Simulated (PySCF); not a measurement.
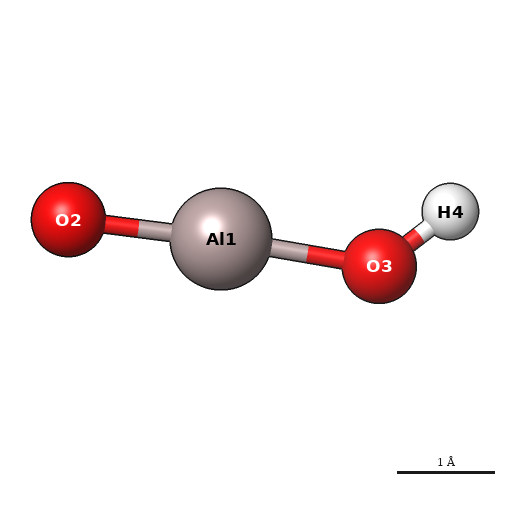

Atoms carry their numbers in the input. Computed geometry: PBE0-D4/def2-TZVP optimisation. No frequency run is at hand to confirm it as a minimum.

What are the angles O2–Al1–O3, Al1–O3–H4?

```csv
angle,degrees
O2–Al1–O3,177.4
Al1–O3–H4,132.3
```

Timing: the PBE0-D4/def2-TZVP relaxation behind this (4 atoms in its input) took 30 s on 4 threads of Arm Neoverse V2. The host was shared, so the time is rough.
